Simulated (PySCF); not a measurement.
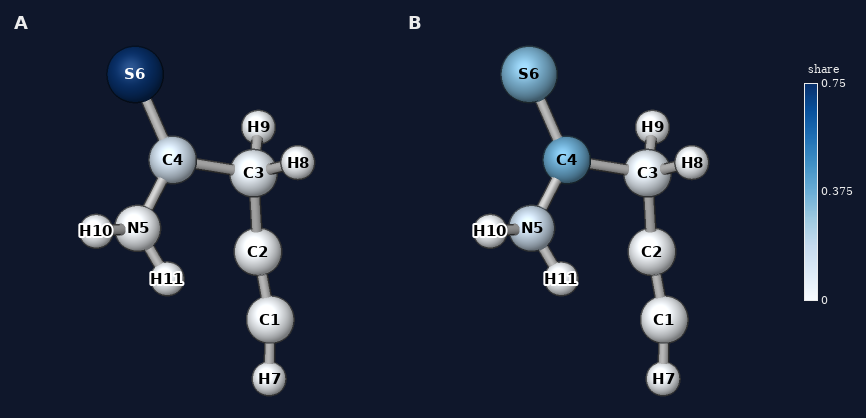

Each panel colours the atoms by their Löwdin share in one orbital (up to four of the largest shares; other atoms are shown as zero). Geometry: a frame of a GFN2-xTB molecular-dynamics simulation, not a minimum. Computed with PBE0/def2-SVPD (PySCF 2.14.0).

The panels show the HOMO, LUMO, in some order. Which is which?

Answer. A: HOMO, −6.36 eV; S6 0.75, C4 0.13, C3 0.04
B: LUMO, −1.19 eV; C4 0.37, S6 0.34, N5 0.15, C3 0.05

Cost: the TDDFT PBE0/def2-SVPD run behind this (11 atoms in its input) needed 15 s on one thread of Intel Xeon Platinum 8488C, with a peak memory of 0.71 GiB. The host was shared, so the time is rough.
